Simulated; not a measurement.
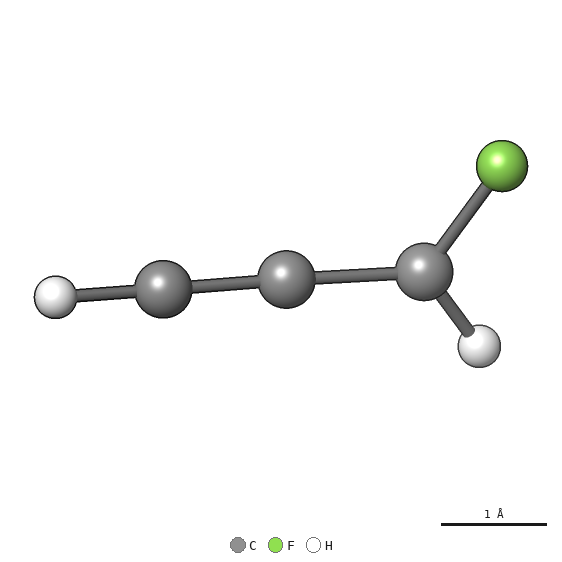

Charge 0, doublet.

**What is the molecular formula?**

C3H2F, 6 atoms: 3 carbon, 2 hydrogen and 1 fluorine.

**How many atoms are distinct by symmetry?**

6: 1 C, 1 C, 1 C, 1 F, 1 H, 1 H.

**Which point group does it belong to?**

Cs.

**How many bonds of each kind are drawn?**

2 C–C, 2 C–H, 1 C–F. Sticks follow a distance rule.

More results for the same structure follow; atom numbers are the same in all pictures, views and colours differ. The computed structure is the end point of a PBE0-D4/def2-TZVP optimisation. No frequency run is at hand to confirm it as a minimum.

Shape

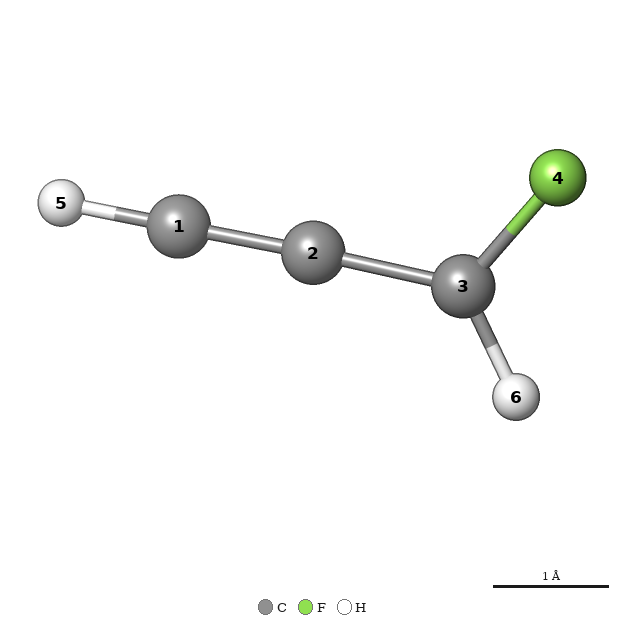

Numbered structure. No frequency run is at hand to confirm it as a minimum.

List the bonds and their lengths.

```csv
bond,length (Å)
C1–C2,1.218
C1–H5,1.064
C2–C3,1.364
C3–F4,1.333
C3–H6,1.081
```

Electronic properties

No frequency run is at hand to confirm it as a minimum. Level of theory: UKS PBE0-D4/def2-TZVPP.

**Estimate the ⟨S²⟩ of the determinant.**

0.776.

**What is the HOMO energy (Kohn–Sham orbital)?**

−6.17 eV.

Dipole moment

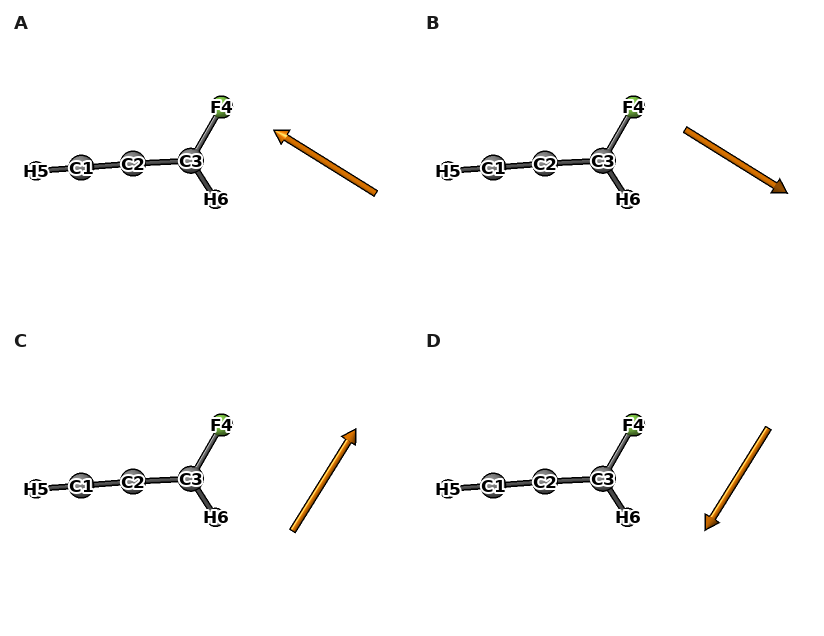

The same molecule four times, each with an arrow. No frequency run is at hand to confirm it as a minimum. Method: UKS PBE0-D4/def2-TZVP.

**Which arrow points along the dipole moment, from the negative to the positive end?**

D. The dipole moment is 1.38 D; it points from the side of F4 to the side of H5 (the outermost atoms at the two ends).

Charges

The questions are on Mulliken charges. No frequency run is at hand to confirm it as a minimum. Method: UKS PBE0-D4/def2-TZVP.

**Which atom carries the highest charge (most positive or least negative)?**

H5 (0.19 e).

**And the lowest?**

F4 (−0.16 e).

Give the Mulliken charges atom by atom.

```json
{"atom": "C1", "value (e)": "−0.12"}
{"atom": "C2", "value (e)": "−0.04"}
{"atom": "C3", "value (e)": "0.00"}
{"atom": "F4", "value (e)": "−0.16"}
{"atom": "H5", "value (e)": "0.19"}
{"atom": "H6", "value (e)": "0.14"}
```

Mulliken values depend strongly on the basis set and can even reverse the polarity of a bond.

Wall times with 6 atoms in the input: PBE0-D4/def2-TZVPP, 2.6 s; PBE0-D4/def2-TZVP, 17 s. They ran on 2 threads of Arm Neoverse V1. Launch command: `dft run in.yaml --threads 2 --pin off --events-out ev --progress --plain --max-ram 4352MiB`. Each time covers all that its run computed. The hosts were shared with other jobs. The program was a development build.
